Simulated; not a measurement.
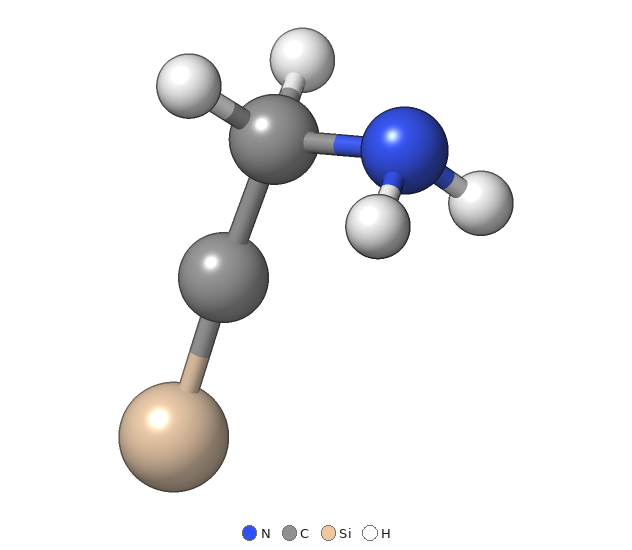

State: charge −1, singlet. The geometry was computed by an optimisation with PBE0-D4/def2-TZVPD. No frequency run is at hand to confirm it as a minimum.

Give the structural formula.

SMILES: NCC#[Si-]

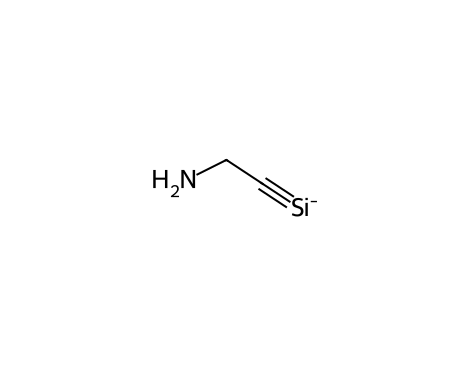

The PBE0-D4/def2-TZVPD relaxation behind this (8 atoms in its input) took 68 s of wall time on 2 threads of AMD EPYC 7B13. The host was shared, and the program was a development build.
